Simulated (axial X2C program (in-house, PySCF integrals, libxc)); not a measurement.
Relativistic diatomic calculation for NbSi⁻

NbSi⁻, single determinant with Ω = 1. Computed at this level: HF, two-component X2C with atomic mean-field Coulomb and Gaunt terms, Nb dyall-acv3z, Si dyall-av3z (cores contracted) (axial X2C program (in-house, PySCF integrals, libxc)).

## Results in brief

```tsv
quantity	value
outcome	converged
hardware	1 thread of Arm Neoverse N1, 98 GiB of memory available, shared host
wall time	10 s
```

## Remarks

Hartree–Fock lacks correlation, so it usually binds too weakly. Limits: 5 of the 10 points asked for were kept.

## The input
```
{"zs": [41, 14], "q": -1, "bas": ["dyall-acv3z", "dyall-av3z"], "levels": ["PBE0", "HF", "M06"], "cc": true, "r0": 2.63, "thr": -1.0, "nmax": 90, "npts": 10, "nst": 2, "ntry": 6}
```

The line is the task of a batch: nuclear charges, charge, bases, the levels to run, a first guess of the distance and further settings. This report covers HF with spin-orbit coupling. The log is that of the reference distance 2.318 Å.

The run was one of a batch that the task file lists, launched with:
```bash
python <driver script> task.json out
```

## Output
```
two-component X2C + atomic mean field  HF
basis functions 225  fitting functions 1098  grid points 5080
iter        total energy     max residual
   1      -4105.200952928     2.91e-01
   2      -4105.234035898     1.18e-02
   3      -4105.243591000     1.00e-02
   4      -4105.247990141     6.83e-03
   5      -4105.254439276     4.03e-03
   6      -4105.258477605     1.73e-03
   7      -4105.259236018     1.36e-03
   8      -4105.259740701     1.10e-03
   9      -4105.260032743     7.81e-04
  10      -4105.260214241     5.25e-04
  11      -4105.260344808     3.45e-04
  12      -4105.260418922     1.64e-04
  13      -4105.260435980     1.15e-04
  14      -4105.260438936     3.05e-05
  15      -4105.260439435     1.87e-05
  16      -4105.260439576     1.63e-05
  17      -4105.260439643     1.44e-05
  18      -4105.260439711     1.22e-05
  19      -4105.260439782     9.73e-06
  20      -4105.260439847     6.76e-06
  21      -4105.260439887     4.42e-06
  22      -4105.260439906     4.43e-06
  23      -4105.260439917     3.95e-06
  24      -4105.260439926     2.83e-06
  25      -4105.260439929     1.69e-06
  26      -4105.260439930     1.03e-06
converged
one-electron -5939.82064092  Coulomb 1843.66180439  exact exchange -138.35990730  xc functional 0.00000000  nuclear repulsion 131.03870538  atomic mean-field constant -1.78040147
correlated 10  virtual 314  natural virtual 90  E(MP2) -0.187452032  MP2 remainder -0.008938884
iter   CCSD correlation   residual
   1     -0.191059771   1.57e-01
   2     -0.200030637   9.28e-02
   3     -0.206502897   6.42e-02
   4     -0.211115718   4.04e-02
   5     -0.212831524   1.91e-02
   6     -0.213264041   9.75e-03
   7     -0.213509374   4.78e-03
   8     -0.213491572   2.10e-03
   9     -0.213514694   9.39e-04
  10     -0.213517176   4.28e-04
  11     -0.213517229   2.05e-04
  12     -0.213518182   1.04e-04
  13     -0.213519185   6.42e-05
  14     -0.213521313   3.53e-05
  15     -0.213522252   1.95e-05
  16     -0.213522652   1.10e-05
  17     -0.213522453   6.19e-06
  18     -0.213522261   3.77e-06
  19     -0.213522167   2.22e-06
  20     -0.213522134   1.21e-06
  21     -0.213522135   7.46e-07
(T) -0.017025879626766955  T1 0.1264  D1 0.1998  max T2 0.055
```

## The points of the curve

| R (Å) | E (hartree) | dipole (D; origin at the first atom, positive when the second is positive) | highest filled (eV) | lowest empty (eV) |
| --- | --- | --- | --- | --- |
| 2.179 | −4105.241860 | −4.87 | −1.57 | 1.94 |
| 2.248 | −4105.252551 | −5.01 | −1.60 | 1.94 |
| 2.318 | −4105.260440 | −5.14 | −1.63 | 1.94 |
| 2.399 | −4105.266949 | −5.28 | −1.67 | 1.94 |
| 2.480 | −4105.271277 | −5.42 | −1.71 | 1.94 |

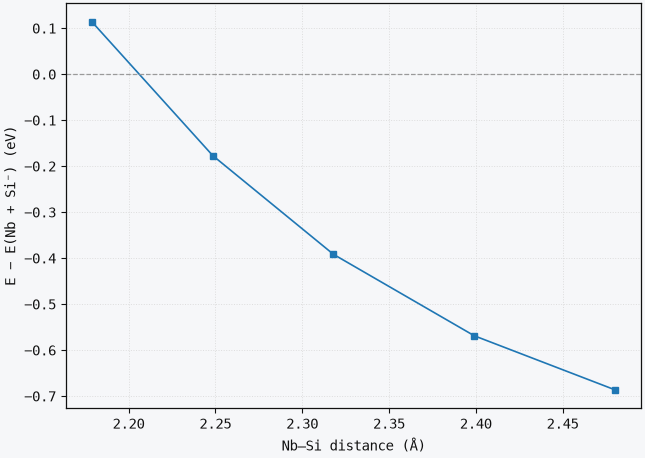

Fig. 1: Energy at 5 bond lengths, for one set of occupations held fixed; the line joins the points. The lowest point is at 2.48 Å, the end of the range, so no minimum is bracketed. The lowest point lies 0.69 eV below Nb + Si⁻.

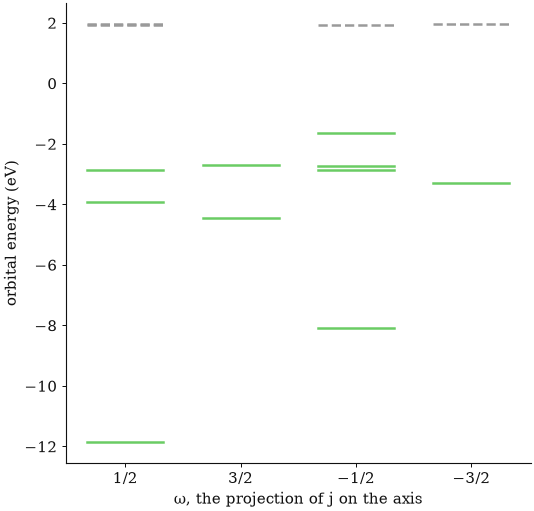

Fig. 2: Orbital energies near the frontier at 2.32 Å, filled (solid) and empty (dashed). The highest filled spinor (−1/2; 38 % Nb p, 34 % Nb s) lies at −1.63 eV, the lowest empty one (1/2; 96 % Nb p, 2 % Nb s) at 1.94 eV.
